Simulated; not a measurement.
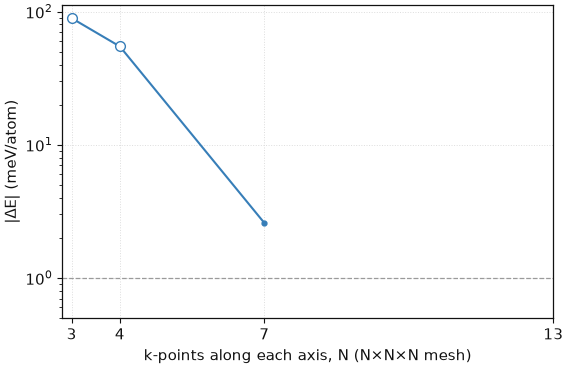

Scan of the k-point mesh.
The run: BiP (F-43m, 2 atoms in the cell), by DFT, PBE, all-electron LAPW, scalar-relativistic; cutoff 189.98 eV, Fermi–Dirac smearing of 0.05 eV.
ΔE is the free energy less its value at the densest setting, 13×13×13.
Dashed lines or grey bands mark the tolerance: 1 meV/atom.
On logarithmic panels, open markers lie below the reference value and filled ones above.

### What is enough for the free energy to 1 meV/atom?

The free energy at the last setting but one, 7×7×7, is still more than 1 meV/atom from the densest setting's value, so the scan doesn't show it converged. It is off by 89 meV/atom at 3×3×3, 55 meV/atom at 4×4×4 and 2.6 meV/atom at 7×7×7.

Timing: 4 timed runs behind this (inputs of 2 atoms) took 4.7 to 40 s of wall time each, on one thread (processor not recorded). The program was a development build.
